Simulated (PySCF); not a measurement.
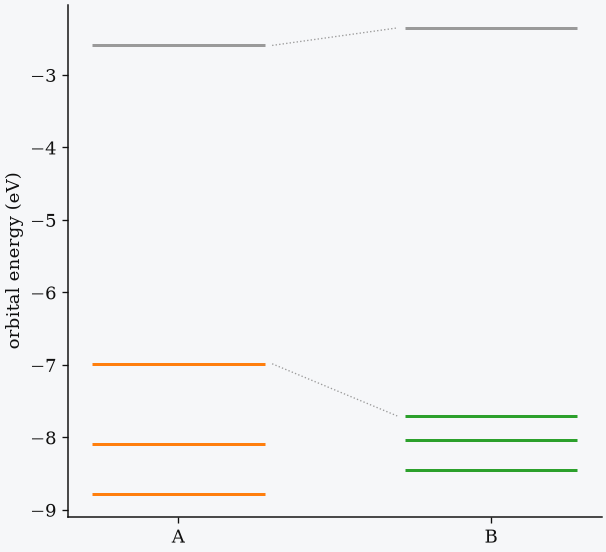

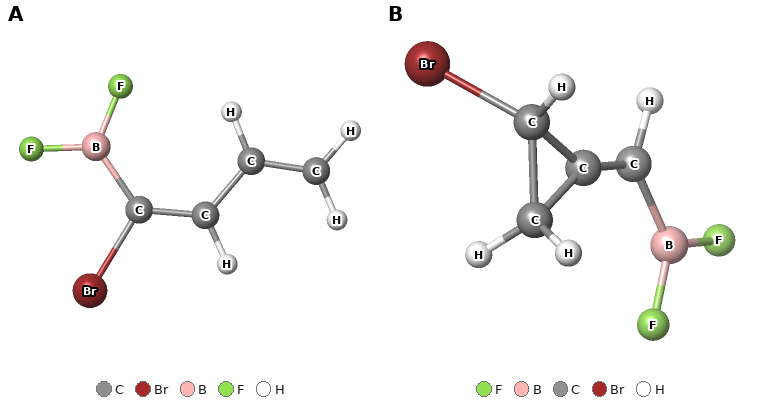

Related molecules: A is C₄H₄BBrF₂, SMILES C=C/C=C(/Br)B(F)F; B is C₄H₄BBrF₂, SMILES FB(F)/C=C1\C[C@@H]1Br. Frontier orbital energies, B3LYP/def2-SVPD, PySCF, at a GFN2-xTB geometry (no frequency check); drawn are at most three filled levels and, in grey, the LUMO with any level within 0.03 eV of it; dotted lines join the HOMOs and the LUMOs.

> What does the change do to the frontier levels?

From A to B the HOMO falls by 0.72 eV and the LUMO rises by 0.24 eV, so the separation goes from 4.39 to 5.35 eV.

Caveats, for all or some of the runs: one conformer of a flexible molecule; spin-orbit coupling is left out, and with Br it can shift these levels and split any degenerate set; the tight-binding geometry is rougher than a DFT one and adds to the error.

Cost: of two timed runs behind this (TDDFT B3LYP/def2-SVPD; inputs of 12 atoms), the shorter took 72 s of wall time and the longer 79 s, on one thread of Arm Neoverse N1. The hosts were shared, so the times are rough.
